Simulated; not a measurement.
# Work function of Ni(110)-(1x2) missing row

A slab of Ni(110)-(1x2) missing row between vacuum on both sides (PBE-D3(BJ), 10 × 24 k-points in the plane). The curve is the electrostatic potential energy of an electron, averaged over planes parallel to the surface; zero is the Fermi level.

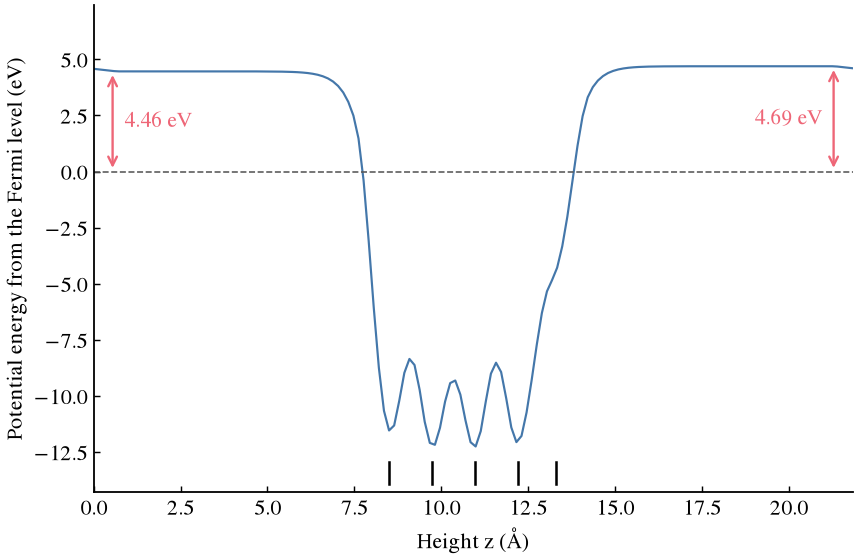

Away from the slab the potential is flat, and its height above the Fermi level is the work function: 4.69 eV on the upper face and 4.46 eV on the lower one. The difference of 0.23 eV is the step that the slab's dipole makes between its two sides. The ticks at the foot mark the five atomic layers, 4.8 Å from the first to the last. Rows are missing on the upper face alone. Near the atoms the curve depends on how their cores are smoothed; only its flat parts count here. With so few layers the work function can still change by about a tenth of an eV as the slab grows.

Values given without a source come from calculations.

Cost of the run (SCF and DOS, PBE-D3(BJ), spin-polarised, Ni, 9 atoms, k-mesh 10×24×1, cutoff 420 eV): 7.7 min of wall time on 4 threads of Arm Neoverse V2, shared host.
